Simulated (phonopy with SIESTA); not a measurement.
# How the atoms of Y₂C vibrate

A single layer of Y₂C with a hexagonal cell, 2.6 Å from its lowest to its highest nuclei; a = 3.600 Å in the plane. Drawn is one of the zone-centre modes. The arrows give direction and relative size of each atom's displacement. Modes computed with LDA in SIESTA and phonopy from the forces in 1 × 1 × 1 supercells with displaced atoms.

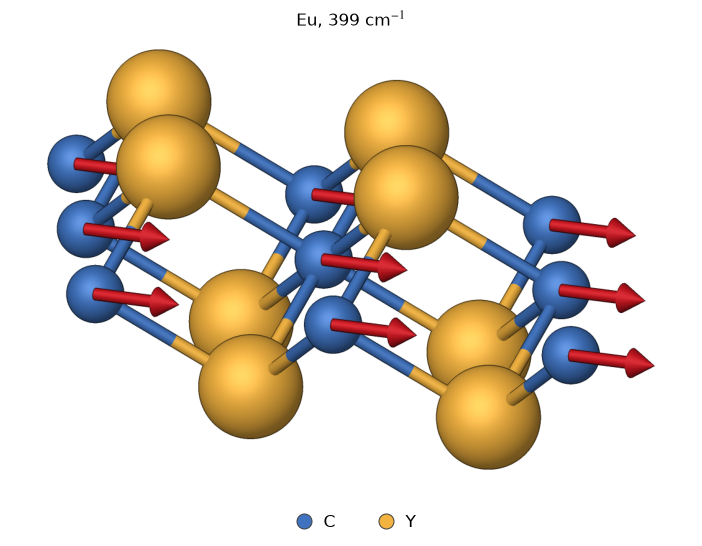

The Eu mode at 399 cm⁻¹ is twofold, so the motion can also point elsewhere; in it C has 94 % of the kinetic energy.

The run (SIESTA, forces on displaced supercells, LDA, Y2C, 3 atoms, k-mesh 15×15×1, basis TZP, supercell 1×1×1) took 3 min on 2 threads of Arm Neoverse V1, shared host.
